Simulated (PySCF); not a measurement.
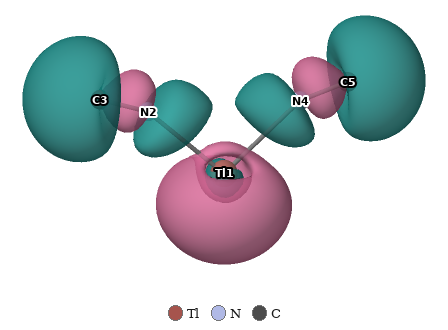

Figure 1: C2N2Tl (charge −1). The HOMO at ±0.06 Å⁻³ᐟ² (teal and pink are the two phases), seen at a tilt.

Core potentials replace the inner electrons of Tl.

These are results of RKS r2SCAN, Tl def2-SVP with ECP60, N def2-SVP, C def2-SVP; non-relativistic Hamiltonian with scalar-relativistic core potentials where named; density fitting (PySCF 2.14.0), not measurements.

Input

```
mol = gto.M(atom='''
Tl     0.00000     0.00000    -0.67835
N      1.79781    -0.00000     0.92087
C      2.92288    -0.00000     1.28617
N     -1.79781     0.00000     0.92087
C     -2.92288     0.00000     1.28617''',
    basis={'Tl': 'def2-SVP', 'N': 'def2-SVP', 'C': 'def2-SVP'},
    ecp={'Tl': 'def2-SVP'},
    charge=-1, spin=0)
mf = dft.RKS(mol, xc='R2SCAN')
mf.grids.atom_grid = (75, 302)  # f atoms: at least (60, 302), unpruned
mf = mf.density_fit()  # Tl def2-universal-JKFIT, N def2-universal-JKFIT, C def2-universal-JKFIT
mf.conv_tol = 1e-09; mf.max_cycle = 55
mf.kernel(dm0)
```

Launched as:

```sh
OMP_NUM_THREADS=2 python run.py
```

### Describe this orbital and give its energy.

It lies mainly on C3 (about 30 %), C5 (about 30 %), Tl1 (about 20 %), N2 (about 10 %) and N4 (about 10 %); it is symmetric in the molecular plane (an in-plane orbital: σ, lone-pair or in-plane π type). Its energy is −1.89 eV.

Timing: the PySCF run behind this (5 atoms in its input) needed 13 s of wall time on 2 threads of Arm Neoverse V1. The host was shared with other jobs.
